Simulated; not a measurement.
# TiZn14Si5: the cost of one run

Method: DFT PBE, scalar-relativistic, plane waves, PAW.

## 1. The system as given

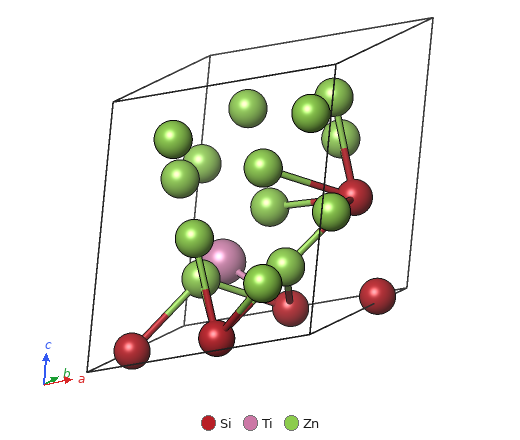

Start, viewed slightly off an axis; silicon red, titanium pink, zinc green. Each atom of the cell is drawn once.

The sites of an ideal hcp lattice, at a guessed lattice constant, take 1 Ti, 14 Zn, 5 Si (sublattices apart by semicolons), with a shake of 0.02 Å. Warren-Cowley parameters of the first shell (negative: unlike neighbours preferred): Si-Ti -0.67, Si-Zn -0.07, Ti-Zn +0.17. In a cell this small the draw can fall short of the order aimed at.

The coordinates stand in the first input below.

## 2. Relaxing on a coarse mesh

Cell and atoms move without symmetry, on a coarse mesh with loose thresholds.

Input file input.yaml:

```yaml
crystal:
  lattice:
    - [4.21615809, -2.4342, -4.4972353]
    - [4.21615809, -2.4342, 4.4972353]
    - [-1.40538603, -7.3026, 0.0]
  atoms:
    - { symbol: Si, position: [0.0447847733, 0.2918783862, 0.9959670303] }
    - { symbol: Si, position: [0.5376338733, 0.7932611964, 0.9983084413] }
    - { symbol: Si, position: [0.859082435, 0.6046187834, 0.3967078957] }
    - { symbol: Si, position: [0.9644232489, 0.7091597255, 0.9979011267] }
    - { symbol: Si, position: [0.4624445649, 0.2040622252, 0.9995316302] }
    - { symbol: Ti, position: [0.1582737717, 0.9126418539, 0.2031606725] }
    - { symbol: Zn, position: [0.1479565571, 0.3871360139, 0.6019536901] }
    - { symbol: Zn, position: [0.936483109, 0.1895669359, 0.4035176339] }
    - { symbol: Zn, position: [0.6475098029, 0.8971820809, 0.5926389044] }
    - { symbol: Zn, position: [0.4395440717, 0.6949560126, 0.4035127689] }
    - { symbol: Zn, position: [0.2409361713, 0.4970706248, 0.2004149603] }
    - { symbol: Zn, position: [0.8420444426, 0.0872618062, 0.7988385558] }
    - { symbol: Zn, position: [0.7390060512, 0.9892367644, 0.2005044939] }
    - { symbol: Zn, position: [0.3382114948, 0.5950233629, 0.7995321731] }
    - { symbol: Zn, position: [0.0630222694, 0.8078467007, 0.5976679637] }
    - { symbol: Zn, position: [0.5551864874, 0.3086286732, 0.5984523693] }
    - { symbol: Zn, position: [0.3547602777, 0.1134670418, 0.3997379557] }
    - { symbol: Zn, position: [0.7621301193, 0.5085643113, 0.7971176889] }
    - { symbol: Zn, position: [0.659798438, 0.4061570646, 0.201613049] }
    - { symbol: Zn, position: [0.2588838932, 0.0078323699, 0.797679625] }
  symmetry: { detect: false }
basis:
  ecutwfc: 420
kpoints:
  mp_grid: { grid: [2, 2, 2], shift: [0.5, 0.5, 0.5] }
hamiltonian:
  xc: pbe
scf:
  occupations: { method: gaussian, width: 0.1 }
  lower_state_search: "off"
output:
  forces: true
  stress: true
  eigenvalues: true
relax:
  adjacent_minimum: "off"
  f_tol: 0.04
  max_steps: 50
  cell: { stress_tol: 0.3 }
```

On the command line:

```sh
dft run input.yaml --threads 4 --pin off --max-ram 9216MiB --backend cpu --events-out ev --progress --plain --runs-dir out
```

**Question.** How long does this run take on 4 threads of Intel Xeon 6975P-C (Granite Rapids), shared host, and how much memory does it need?

About 1.8 min, with a peak of 1.1 GiB.
